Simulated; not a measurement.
FGaH3NO

Input

```
crystal:
  periodic: [false, false, false]
  atoms:
    - { symbol: "N", position_ang: [-0.85149, 1.15823, -0.3762] }
    - { symbol: Ga, position_ang: [0.08829, -0.39013, -0.08988] }
    - { symbol: O, position_ang: [1.67553, -0.4672, 0.60431] }
    - { symbol: F, position_ang: [-0.56439, -1.92844, -0.62647] }
    - { symbol: H, position_ang: [-1.51195, 1.11437, -1.14675] }
    - { symbol: H, position_ang: [-0.26047, 1.97629, -0.48168] }
    - { symbol: H, position_ang: [2.13233, -1.30977, 0.62258] }
basis:
  gaussian: { orbitals: def2-SVP }
hamiltonian:
  xc: b3lyp
relax:
  f_tol: 0.015
  max_steps: 40
output:
  orbitals: {}
```

Launched as:

```sh
dft run input.yaml --threads 1 --pin off --max-ram 2048MiB --backend cpu --events-out ev --progress --plain --runs-dir out
```

The fields are those of the relaxed geometry.

Method: RKS B3LYP/def2-SVP.

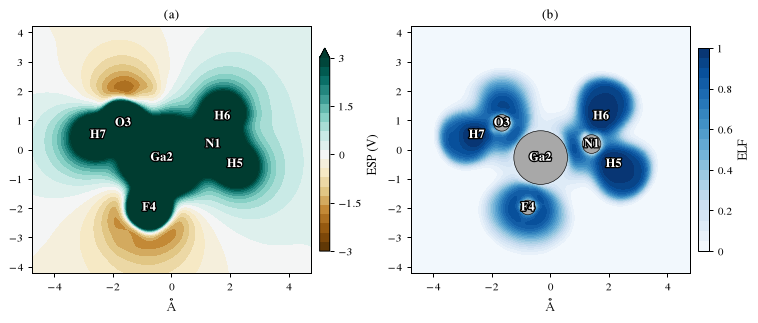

Figure 1. (a) electrostatic potential; (b) electron localisation function on the molecular plane. Grey discs cover the atomic cores in the ELF map.

Interpret the plot.

Answer. The plane passes through N, Ga, O, F and H nuclei.
Ga–F (1.76 Å): the ELF peaks at about 0.80 in the valence shell of F, 0.5 Å from its nucleus, and is about 0.20 at the midpoint.
Ga–O (1.78 Å): the ELF peaks at about 0.85 in the valence shell of O, 0.6 Å from its nucleus, and is about 0.25 at the midpoint.
Ga–N (1.80 Å): the ELF peaks at about 0.85 in the valence shell of N, 0.6 Å from its nucleus, and is about 0.35 at the midpoint.
O–H (0.97 Å): the ELF climbs to about 1 towards the hydrogen, as it does in any bond to H: an ordinary covalent bond to hydrogen.
N–H (1.01 Å): the ELF climbs to about 1 towards the hydrogen (a covalent bond by its length).
The ELF also peaks beside F4 and O3, away from the bonds: lone-pair regions.
In this plane, outside the dense part of the molecule, the potential is most negative (−2.1 V) near O3.

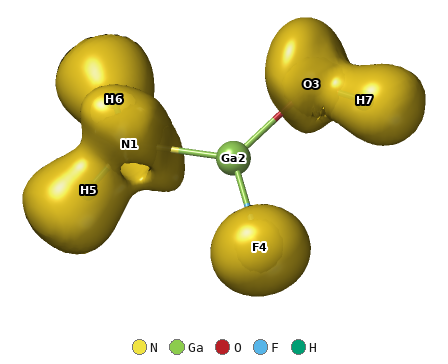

Figure 2. Isosurface of the electron localisation function at 0.75 (yellow), seen at a tilt. Only the valence region is drawn (cores and ρ < 0.01 e/Å³ removed).

Describe the localisation domains.

Answer. At this value the surface marks out one region wrapped around F (its valence shell), one joined region spread over several atoms (H, N), in which their bonds and any lone pairs are merged and one joined region spread over several atoms (H, O), in which their bonds and any lone pairs are merged.

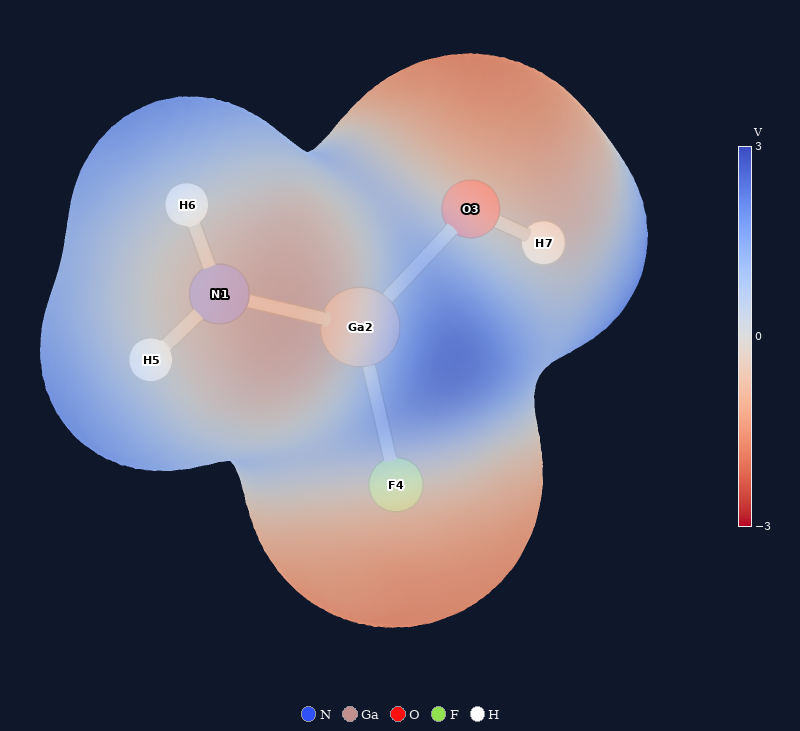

Figure 3. The electrostatic potential painted on the density surface at 0.002 e/bohr³, seen at a tilt; the colour scale runs from red (negative) to blue (positive).

Where is the surface potential most negative and most positive?

Answer. The most negative region (about −1.5 V) lies over O3 and F4, the most positive (about +2.3 V) over Ga2 and H7.

The B3LYP/def2-SVP relaxation behind this (7 atoms in its input) took 42 s (wall time) on one thread of Arm Neoverse V1, with a peak memory of 0.18 GiB. The host was shared, and the program was a development build.
